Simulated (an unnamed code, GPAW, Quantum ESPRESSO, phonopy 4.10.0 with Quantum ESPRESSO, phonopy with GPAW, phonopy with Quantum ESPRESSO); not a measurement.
## AlSi3 (Fm-3m): what a setting does to phonons from forces

Wanted: convergence of finite-displacement phonons of AlSi3 (Fm-3m).

Calculated with Quantum ESPRESSO 7.5; DFT PBE, scalar-relativistic, plane waves, JTH PAW pseudopotentials (first level).

The structure was built from a prototype and need not be the compound's stable phase.

**1. The structure**

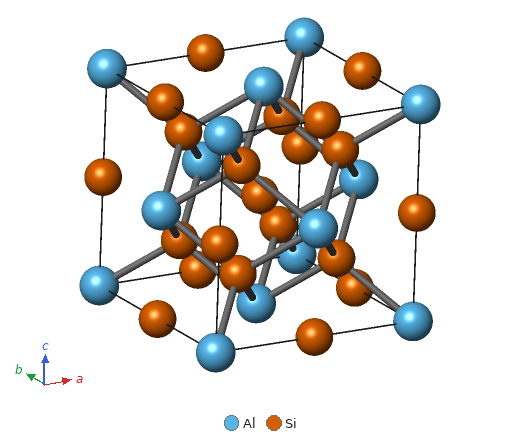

The starting structure, seen slightly off an axis (aluminium blue, silicon orange). This picture shows the conventional cell, with its axes. Some periodic images of atoms are drawn too.

**2. A probe with smearing**

A cheap run with smearing and empty bands tells whether the crystal has a gap, which sets the smearing width and the k meshes later on.

This step: DFT PBE, scalar-relativistic, plane waves, PAW; PAW set soft_1 (unnamed code).

input.yaml

```yaml
crystal:
  lattice:
    - [-3.09057142, 0.0, 3.09057142]
    - [0.0, 3.09057142, 3.09057142]
    - [-3.09057142, 3.09057142, 0.0]
  atoms:
    - { symbol: Al, position: [0.0, 0.0, 0.0] }
    - { symbol: Si, position: [0.5, 0.5, 0.5] }
    - { symbol: Si, position: [0.75, 0.75, 0.75] }
    - { symbol: Si, position: [0.25, 0.25, 0.25] }
kpoints:
  mp_grid: { grid: [6, 6, 6] }
hamiltonian:
  xc: pbe
  pseudopotentials: { kind: paw, paw: { folder: soft_1 } }
scf:
  occupations: { method: gaussian, width: 0.1 }
output:
  forces: true
  stress: true
  eigenvalues: true
```

The run is started by

```bash
> dft run input.yaml --threads 4 --pin off --max-ram 9216MiB --backend cpu --events-out ev --progress --plain --runs-dir out
```

Numbers of over 12 decimals in the logs are rounded to 6 here.

Log:

```text
Engine: dft, aarch64-unknown-linux-gnu
Pseudopotentials: kind: paw
Pseudopotential: Al, paw, valence charge 3, recommended cutoff 420 eV (normal), soft_1/Al.paw
Pseudopotential: Si, paw, valence charge 4, recommended cutoff 420 eV (normal), soft_1/Si.paw
Functional definition: PBE
  parameter kappa = 0.804
  parameter beta = 0.066725
  exchange = pbe_x(kappa = kappa, mu = beta*pi^2/3)
  correlation = pbe_c(beta = beta)
Crystal: 4 atoms, lattice volume = 59.040 Å³
Basis set: ecut = 420 eV, 1139 PW (Γ), exchange–correlation on 60×60×60 points (8 copies of the dense FFT grid, shifted against one another)
Bands: 12, of which v1, the nominal top of the filled ones, is band 8 counted from 1 (7 counted from 0)
Symmetry: 48 space group operations
Space group: Fm-3m (ITA 225), of the structure as read, at distance tolerance 3.9e-5 Å
k-points: 16 of 216
Non-local potential: Al, projectors of the file, l = 0: 2, l = 1: 2, l = 2: 1
[...]
E_smearing   = -0.017073  (= −TS)
  E_closure    = -0.000000  (closes the sum)
  Σ components = -2443.159457   (vs F -2443.159457, Δ=0.00e0)
--- Forces (eV/Å), atoms counted from 1 ---
  atom   1  Al     0.00000000     0.00000000    -0.00000000
  atom   2  Si     0.00000000     0.00000000    -0.00000000
  atom   3  Si     0.00000000    -0.00000000    -0.00000000
  atom   4  Si     0.00000000     0.00000000     0.00000000
  max |Σ_I F_I| component: 9.25e-18 eV/Å
--- Stress (GPa, compression-positive) ---
        2.577271      -0.000000       0.000000
       -0.000000       2.577271      -0.000000
        0.000000      -0.000000       2.577271
  P = ⅓ Tr σ = 2.5773 GPa (25.773 kbar)
--- Band table (eV; the first three rows and the last of 16) ---
  k-point 0: bands = [... 4 lower, 7.2185, 7.7533, 7.7533, 7.7533, 8.0685, 10.3003, 10.3003, 10.3003]
  k-point 1: bands = [... 4 lower, 6.5668, 8.5272, 8.5658, 8.5658, 9.5138, 9.5138, 9.6413, 11.3084]
  k-point 2: bands = [... 4 lower, 6.2327, 7.5789, 7.5789, 7.9061, 11.1033, 11.2168, 11.2168, 15.3344]
  k-point 15: bands = [... 4 lower, 6.3879, 7.1915, 9.8722, 10.7083, 13.3450, 14.2900, 14.3932, 15.1099]
[key lines of the parts left out:]
SCF converged after 6 iterations
Free energy (F): -2443.159457 eV
Fermi energy:    10.053907 eV
```

Elapsed: 0.43 s, on 4 threads of Arm Neoverse V1, shared host; peak memory 0.28 GiB.

Numbers from this step:

- pressure: 2.577 GPa
- volume per atom: 14.76 Å³
- gap on the k-mesh: 0 eV

No gap opens on this mesh, so smearing is kept; the start stands at 2.6 GPa.

**3. The level's own cell, Quantum ESPRESSO PBE**

A level has its own equilibrium cell, which is sought here; levels that aren't relaxed below take the first one's cell. Plane waves with JTH PAW potentials: the basis doesn't move with the atoms and converges with the cutoff.

This step: DFT PBE, scalar-relativistic, plane waves, JTH PAW pseudopotentials (Quantum ESPRESSO 7.5).

relax.py

```python
import os
import numpy as np
from ase.io import read, write
from ase.calculators.espresso import Espresso, EspressoProfile
from ase.constraints import FixSymmetry
from ase.optimize import BFGS
from ase.filters import FrechetCellFilter

def calculator(label):
    return Espresso(profile=EspressoProfile(command='mpirun -n 4 pw.x -nk 4', pseudo_dir=os.path.abspath('pseudo')), directory=label,
                    pseudopotentials={'Al': 'Al.upf', 'Si': 'Si.upf'}, kpts=(12, 12, 12),
                    input_data=dict(ecutwfc=54.0, ecutrho=270.0, occupations='smearing', smearing='fd', degauss=0.00735, conv_thr=1e-10,
                                    mixing_beta=0.7, electron_maxstep=200, tprnfor=True, tstress=True, disk_io='none'))

atoms = read('POSCAR')
atoms.set_constraint(FixSymmetry(atoms, symprec=1e-3))
atoms.calc = calculator('relax')
opt = BFGS(FrechetCellFilter(atoms), trajectory='relax.traj')
if not opt.run(fmax=0.002, steps=80):
    raise RuntimeError('relaxation not converged')
print('cell', atoms.cell.cellpar().round(4), 'volume per atom', round(atoms.get_volume() / len(atoms), 4))
```

POSCAR

```
Al Si
 1.0000000000000000
    -3.0905714199999998    0.0000000000000000    3.0905714199999998
     0.0000000000000000    3.0905714199999998    3.0905714199999998
    -3.0905714199999998    3.0905714199999998    0.0000000000000000
 Al  Si 
   1   3
Direct
 -0.0000000000000000  0.0000000000000000 -0.0000000000000000
  0.5000000000000000  0.5000000000000000  0.5000000000000000
  0.7500000000000000  0.7500000000000000  0.7500000000000000
  0.2500000000000000  0.2500000000000000  0.2500000000000000
```

The run is started by

```bash
> python relax.py
```

Log:

```text
[clock times left out]
Step          Energy          fmax
BFGS:    0    -2443.048728        0.284809
BFGS:    1    -2443.052043        0.258153
BFGS:    2    -2443.067953        0.009647
BFGS:    3    -2443.067976        0.000322
cell [ 4.4202  4.4202  4.4202 60.     60.     60.    ] volume per atom 15.2667
```

The steps of the relaxation:

```tsv
step	energy less that of the first step (eV)	volume (Å³)
1	0.0000	59.04
2	-0.0033	59.22
3	-0.0192	61.00
4	-0.0192	61.07
```

```tsv
conventional cell, symmetrised	before	after	change
a (Å)	6.181	6.251	+1.1 %
b (Å)	6.181	6.251	+1.1 %
c (Å)	6.181	6.251	+1.1 %
volume (Å³/atom)	14.76	15.27	+3.4 %
```

The relaxed structure:

```cif
data_structure
_symmetry_space_group_name_H-M 'P 1'
_symmetry_Int_Tables_number 1
_cell_length_a 4.4202
_cell_length_b 4.4202
_cell_length_c 4.4202
_cell_angle_alpha 60.000
_cell_angle_beta 60.000
_cell_angle_gamma 60.000
_cell_volume 61.07
loop_
_atom_site_label
_atom_site_type_symbol
_atom_site_fract_x
_atom_site_fract_y
_atom_site_fract_z
_atom_site_occupancy
Al1 Al 0.00000 0.00000 0.00000 1
Si2 Si 0.50000 0.50000 0.50000 1
Si3 Si 0.75000 0.75000 0.75000 1
Si4 Si 0.25000 0.25000 0.25000 1
```

Worked out from the results:

* volume per atom: 15.27 Å³

The cutoff is raised for this step, since the stress converges more slowly than the forces and a low one would shrink the cell.

**4. Displaced cells, Quantum ESPRESSO PBE (own cell)**

At the zone centre all cells move alike, so single atoms of the unit cell are moved, by 0.02 Å along the few directions that symmetry leaves unlike. A plane-wave run of another program serves as the yardstick of the series.

forces.py

```python
import os
import numpy as np
from ase.io import read, write
from ase.calculators.espresso import Espresso, EspressoProfile
from glob import glob

def calculator(label):
    return Espresso(profile=EspressoProfile(command='mpirun -n 4 pw.x -nk 4', pseudo_dir=os.path.abspath('pseudo')), directory=label,
                    pseudopotentials={'Al': 'Al.upf', 'Si': 'Si.upf'}, kpts=(12, 12, 12),
                    input_data=dict(ecutwfc=40.0, ecutrho=200.0, occupations='smearing', smearing='fd', degauss=0.00735, conv_thr=1e-10,
                                    mixing_beta=0.7, electron_maxstep=200, tprnfor=True, tstress=False, disk_io='none'))

forces = []
for name in sorted(glob('POSCAR-*')):
    atoms = read(name, format='vasp')
    atoms.calc = calculator(name.replace('POSCAR', 'disp'))
    forces.append(atoms.get_forces())
    print(name, 'energy', round(atoms.get_potential_energy(), 6), 'eV  largest force', round(float(abs(forces[-1]).max()), 5), 'eV/A', flush=True)
np.save('forces.npy', np.array(forces))
```

POSCAR

```
Al Si
 1.0000000000000000
    -3.1255379999999997    0.0000000000000000    3.1255379999999984
     0.0000000000000000    3.1255379999999962    3.1255379999999970
    -3.1255379999999997    3.1255379999999979    0.0000000000000000
 Al  Si 
   1   3
Direct
 -0.0000000000000000  0.0000000000000000  0.0000000000000000
  0.5000000000000000  0.5000000000000001  0.5000000000000000
  0.7500000000000001  0.7500000000000001  0.7500000000000001
  0.2500000000000000  0.2500000000000001  0.2500000000000000
```

displace.py

```python
import phonopy
from phonopy.interface.calculator import read_crystal_structure, write_supercells_with_displacements

cell, info = read_crystal_structure('POSCAR', interface_mode='vasp')
ph = phonopy.Phonopy(cell, supercell_matrix=[1, 1, 1], primitive_matrix='P')
ph.generate_displacements(distance=0.02)
write_supercells_with_displacements('vasp', ph.supercell, ph.supercells_with_displacements)
ph.save('phonopy_disp.yaml')
print(len(ph.supercells_with_displacements), 'displaced supercells of', len(ph.supercell), 'atoms')
```

The run is started by

```bash
> python displace.py
> python forces.py
```

Log:

```text
POSCAR-001 energy -2443.067021 eV  largest force 0.05632 eV/A
POSCAR-002 energy -2443.067388 eV  largest force 0.03005 eV/A
POSCAR-003 energy -2443.067329 eV  largest force 0.03427 eV/A
```

The largest force components lie between 0.030 and 0.056 eV/Å. The forces are taken at 40 Ry, well under the cutoff of the relaxation, so they carry a larger basis error.

**5. Force constants by phonopy, Quantum ESPRESSO PBE (own cell)**

Forces over shifts give the constants, symmetry fills in the rest, and the drift of the forces is removed so that the acoustic modes vanish at Γ.

phonons.py

```python
import numpy as np
import phonopy

ph = phonopy.load('phonopy_disp.yaml', produce_fc=False, is_nac=False)
f = np.load('forces.npy')
ph.forces = f - f.mean(axis=1, keepdims=True)
ph.produce_force_constants()
ph.symmetrize_force_constants()
ph.run_qpoints([[0, 0, 0]])
print('THz', np.round(ph.qpoints.frequencies[0], 3))
ph.set_irreps([0, 0, 0], degeneracy_tolerance=0.05)
ph.show_irreps()
```

The run is started by

```bash
> python phonons.py
```

Log:

```text
THz [-0.     0.     0.     4.559  4.559  4.559  4.966  4.966  4.966  7.163
  7.163  7.163]

-------------------------------
  Irreducible representations
-------------------------------
q-point: [0. 0. 0.]
Point group: m-3m
Point group at q-point: m-3m

Original rotation matrices:

     1         2         3         4         5         6
 --------  --------  --------  --------  --------  --------
  1  0  0  -1  0  0   1  1  1  -1 -1 -1   0  1  0   0 -1  0
  0  1  0   0 -1  0   0  0 -1   0  0  1   1  0  0  -1  0  0
  0  0  1   0  0 -1  -1  0  0   1  0  0  -1 -1 -1   1  1  1

     7         8         9        10        11        12
 --------  --------  --------  --------  --------  --------
  0  0 -1   0  0  1   0  0  1   0  0 -1  -1  0  0   1  0  0
  1  1  1  -1 -1 -1  -1 -1 -1   1  1  1   0 -1  0   0  1  0
  0 -1  0   0  1  0   1  0  0  -1  0  0   1  1  1  -1 -1 -1

    13        14        15        16        17        18
 --------  --------  --------  --------  --------  --------
 -1 -1 -1   1  1  1   0 -1  0   0  1  0   0  0  1   0  0 -1
  0  0  1   0  0 -1  -1  0  0   1  0  0   0  1  0   0 -1  0
  0  1  0   0 -1  0   0  0 -1   0  0  1  -1 -1 -1   1  1  1

    19        20        21        22        23        24
 --------  --------  --------  --------  --------  --------
 -1  0  0   1  0  0  -1 -1 -1   1  1  1   0 -1  0   0  1  0
  0  0 -1   0  0  1   1  0  0  -1  0  0   1  1  1  -1 -1 -1
  0 -1  0   0  1  0   0  0  1   0  0 -1  -1  0  0   1  0  0

    25        26        27        28        29        30
 --------  --------  --------  --------  --------  --------
  1  0  0  -1  0  0   1  1  1  -1 -1 -1   0  1  0   0 -1  0
 -1 -1 -1   1  1  1   0 -1  0   0  1  0   0  0  1   0  0 -1
  0  1  0   0 -1  0   0  0 -1   0  0  1   1  0  0  -1  0  0

    31        32        33        34        35        36
 --------  --------  --------  --------  --------  --------
  0  0 -1   0  0  1  -1 -1 -1   1  1  1   0 -1  0   0  1  0
[...]
37        38        39        40        41        42
 --------  --------  --------  --------  --------  --------
[...]
43        44        45        46        47        48
 --------  --------  --------  --------  --------  --------
[...]
Transformation matrix:

-0.500  0.000 -0.500
 0.000  0.500  0.500
 0.500  0.500  0.000

Rotation matrices after transformation matrix:

     E         i        C4        S4       C4^2       sgh
 --------  --------  --------  --------  --------  --------
[...]
C4        S4       C4^2       sgh       C2        sgd
 --------  --------  --------  --------  --------  --------
[...]
C4^2       sgh       C2        sgd       C3        S6
 --------  --------  --------  --------  --------  --------
[...]
C2        sgd       C3        S6        C4        S4
 --------  --------  --------  --------  --------  --------
[...]
C3        S6        C2        sgd       C3        S6
 --------  --------  --------  --------  --------  --------
[...]
C4        S4        C3        S6        C4        S4
 --------  --------  --------  --------  --------  --------
[...]
0  1  0   0 -1  0   0  0  1   0  0 -1   0  0  1   0  0 -1
  1  0  0  -1  0  0   1  0  0  -1  0  0   0 -1  0   0  1  0

    C3        S6        C2        sgd       C3        S6
 --------  --------  --------  --------  --------  --------
  0 -1  0   0  1  0  -1  0  0   1  0  0   0 -1  0   0  1  0
  0  0  1   0  0 -1   0  0  1   0  0 -1   0  0 -1   0  0  1
 -1  0  0   1  0  0   0  1  0   0 -1  0   1  0  0  -1  0  0

    C2        sgd       C3        S6        C4        S4
 --------  --------  --------  --------  --------  --------
 -1  0  0   1  0  0   0  1  0   0 -1  0   1  0  0  -1  0  0
  0  0 -1   0  0  1   0  0 -1   0  0  1   0  0 -1   0  0  1
  0 -1  0   0  1  0  -1  0  0   1  0  0   0  1  0   0 -1  0

Character table:

  1 (   0.000): T1u
    ( 3,   0.0) ( 3, 180.0) ( 1,   0.0) ( 1, 180.0) ( 1, 180.0) ( 1,   0.0)
    ( 1,   0.0) ( 1, 180.0) ( 1, 180.0) ( 1,   0.0) ( 1, 180.0) ( 1,   0.0)
    ( 1, 180.0) ( 1,   0.0) ( 1, 180.0) ( 1,   0.0) ( 0,   0.0) ( 0,   0.0)
    ( 1, 180.0) ( 1,   0.0) ( 0,   0.0) ( 0,   0.0) ( 1,   0.0) ( 1, 180.0)
    ( 0,   0.0) ( 0,   0.0) ( 1, 180.0) ( 1,   0.0) ( 0,   0.0) ( 0,   0.0)
    ( 1,   0.0) ( 1, 180.0) ( 0,   0.0) ( 0,   0.0) ( 1,   0.0) ( 1, 180.0)
    ( 0,   0.0) ( 0,   0.0) ( 1, 180.0) ( 1,   0.0) ( 0,   0.0) ( 0,   0.0)
    ( 1, 180.0) ( 1,   0.0) ( 0,   0.0) ( 0,   0.0) ( 1,   0.0) ( 1, 180.0)

  4 (   4.559): T2g
    ( 3,   0.0) ( 3,   0.0) ( 1, 180.0) ( 1, 180.0) ( 1, 180.0) ( 1, 180.0)
    ( 1, 180.0) ( 1, 180.0) ( 1, 180.0) ( 1, 180.0) ( 1,   0.0) ( 1,   0.0)
    ( 1, 180.0) ( 1, 180.0) ( 1,   0.0) ( 1,   0.0) ( 0,   0.0) ( 0,   0.0)
    ( 1,   0.0) ( 1,   0.0) ( 0,   0.0) ( 0,   0.0) ( 1, 180.0) ( 1, 180.0)
    ( 0,   0.0) ( 0,   0.0) ( 1,   0.0) ( 1,   0.0) ( 0,   0.0) ( 0,   0.0)
    ( 1, 180.0) ( 1, 180.0) ( 0,   0.0) ( 0,   0.0) ( 1, 180.0) ( 1, 180.0)
    ( 0,   0.0) ( 0,   0.0) ( 1,   0.0) ( 1,   0.0) ( 0,   0.0) ( 0,   0.0)
    ( 1,   0.0) ( 1,   0.0) ( 0,   0.0) ( 0,   0.0) ( 1, 180.0) ( 1, 180.0)

  7 (   4.966): T1u
[...]
10 (   7.163): T1u
    ( 3,   0.0) ( 3, 180.0) ( 1,   0.0) ( 1, 180.0) ( 1, 180.0) ( 1,   0.0)
    ( 1,   0.0) ( 1, 180.0) ( 1, 180.0) ( 1,   0.0) ( 1, 180.0) ( 1,   0.0)
    ( 1, 180.0) ( 1,   0.0) ( 1, 180.0) ( 1,   0.0) ( 0,   0.0) ( 0,   0.0)
    ( 1, 180.0) ( 1,   0.0) ( 0,   0.0) ( 0,   0.0) ( 1,   0.0) ( 1, 180.0)
    ( 0,   0.0) ( 0,   0.0) ( 1, 180.0) ( 1,   0.0) ( 0,   0.0) ( 0,   0.0)
    ( 1,   0.0) ( 1, 180.0) ( 0,   0.0) ( 0,   0.0) ( 1,   0.0) ( 1, 180.0)
    ( 0,   0.0) ( 0,   0.0) ( 1, 180.0) ( 1,   0.0) ( 0,   0.0) ( 0,   0.0)
    ( 1, 180.0) ( 1,   0.0) ( 0,   0.0) ( 0,   0.0) ( 1,   0.0) ( 1, 180.0)
```

Numbers from this step:

| Property | Result |
| --- | --- |
| highest optical zone-centre mode (no LO-TO term) | 238.9 cm⁻¹ |
| lowest optical zone-centre mode | 152.1 cm⁻¹ |

No LO-TO term; unit eigenvectors of the mass-weighted matrix. Modes at Γ, with each element's share of the kinetic energy:

```tsv
mode	frequency (cm⁻¹)	symmetry	Al %	Si %
1	0.0	T1u	24	76
2	0.0	T1u	24	76
3	0.0	T1u	24	76
4	152.1	T2g	0	100
5	152.1	T2g	0	100
6	152.1	T2g	0	100
7	165.7	T1u	10	90
8	165.7	T1u	10	90
9	165.7	T1u	10	90
10	238.9	T1u	66	34
11	238.9	T1u	66	34
12	238.9	T1u	66	34
```

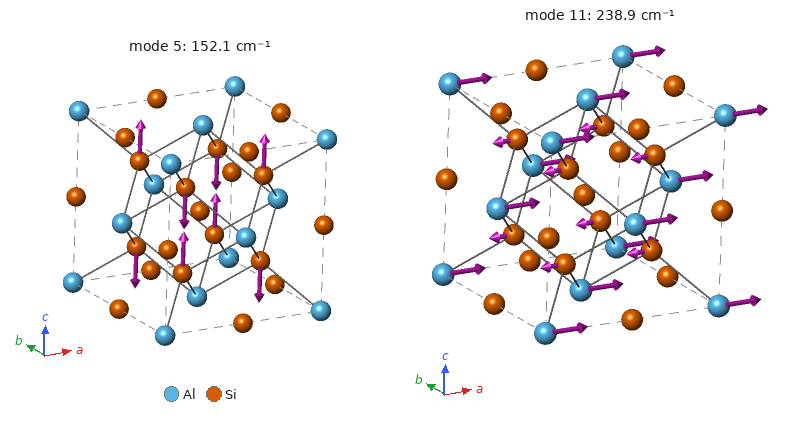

Displacement patterns of modes 5 and 11 at Γ; arrows are exaggerated. Some periodic images of atoms are drawn too.

The lowest optical mode at Γ lies at 152 cm⁻¹.

**6. Displaced cells, grid spacing 0.13 Å**

On a coarse grid the energy ripples as an atom moves between points, which second derivatives magnify. Atomic orbitals (sz(dzp)) on a grid make a smaller and less complete basis than plane waves.

This step: DFT PBE, scalar-relativistic, numerical atomic orbitals (sz(dzp)), GPAW PAW setups (GPAW 26.7.0).

forces.py

```python
import os
import numpy as np
from ase.io import read, write
from gpaw import GPAW, FermiDirac
from glob import glob
from ase.parallel import parprint, world

def calculator(label):
    return GPAW(mode='lcao', basis='sz(dzp)', h=0.13, xc='PBE', kpts={'size': (12, 12, 12), 'gamma': True},
                occupations=FermiDirac(0.1), convergence={'density': 1e-7}, maxiter=200, txt=label + '.txt')

forces = []
for name in sorted(glob('POSCAR-*')):
    atoms = read(name, format='vasp')
    atoms.calc = calculator(name.replace('POSCAR', 'disp'))
    forces.append(atoms.get_forces())
    parprint(name, 'energy', round(atoms.get_potential_energy(), 6), 'eV  largest force', round(float(abs(forces[-1]).max()), 5), 'eV/A', flush=True)
if world.rank == 0:
    np.save('forces.npy', np.array(forces))
```

POSCAR is that of step 4.

displace.py is that of step 4.

The run is started by

```bash
> python displace.py
> mpirun -n 4 gpaw python forces.py
```

Log:

```text
POSCAR-001 energy -14.170836 eV  largest force 0.09763 eV/A
POSCAR-002 energy -14.171015 eV  largest force 0.08376 eV/A
```

The run was cut off at its time limit.

The time allotted to this level ran out, so this level gives no phonons.

**7. Displaced cells, grid spacing 0.28 Å**

Changes to forces.py since step 6:

```diff
@@ -8,3 +8,3 @@
 def calculator(label):
-    return GPAW(mode='lcao', basis='sz(dzp)', h=0.13, xc='PBE', kpts={'size': (12, 12, 12), 'gamma': True},
+    return GPAW(mode='lcao', basis='sz(dzp)', h=0.28, xc='PBE', kpts={'size': (12, 12, 12), 'gamma': True},
                 occupations=FermiDirac(0.1), convergence={'density': 1e-7}, maxiter=200, txt=label + '.txt')
```

POSCAR is that of step 6.

displace.py is that of step 6.

Log:

```text
POSCAR-001 energy -13.843646 eV  largest force 0.08533 eV/A
POSCAR-002 energy -13.843524 eV  largest force 0.08384 eV/A
POSCAR-003 energy -13.843034 eV  largest force 0.07952 eV/A
```

The largest force components lie between 0.080 and 0.085 eV/Å. The forces don't sum to zero: up to 0.012 eV/Å is left over, a ripple of the grid that the frequencies inherit.

(Part 1 of 2 ends here.)

[Host names and launcher messages were left out of these logs when they were recorded.]

[Logs are printed without paths, hosts, clocks, repeated set-up lines and the standing remarks that a program may print on its own settings, such as how far it seeks lower states.]

[Hosts, paths, dates, database ids (printed as entryN), source tags and the programs' standing remarks are cut or masked in the printed files.]
